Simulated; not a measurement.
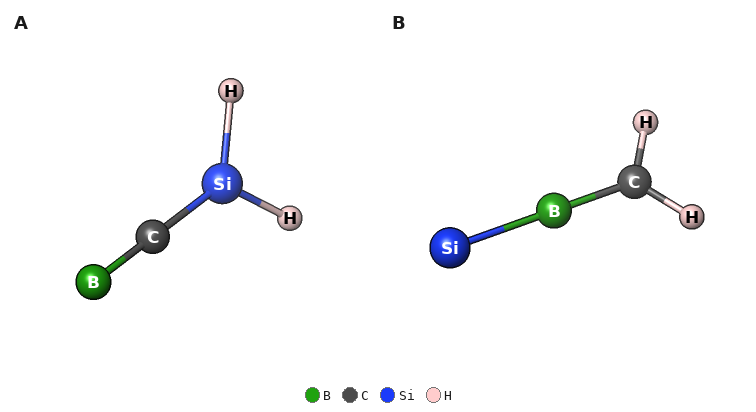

2 stationary structures of one formula. State: charge −1, singlet. Geometries: PBE-D4/def2-SVPD. Electronic energies: PBE-D4/def2-SVPD, without zero-point energy. No frequency run is at hand to confirm each as a minimum.

### Which structure is the most stable?

B is lowest; A lies 144.4 kJ/mol above it (C2v).

Cost: of two timed runs behind this (inputs of 5 atoms), the shorter needed 4.3 s of wall time and the longer 4.8 s, on 2 threads of Arm Neoverse V2. The hosts were shared, so the times are rough. The program was a development build.
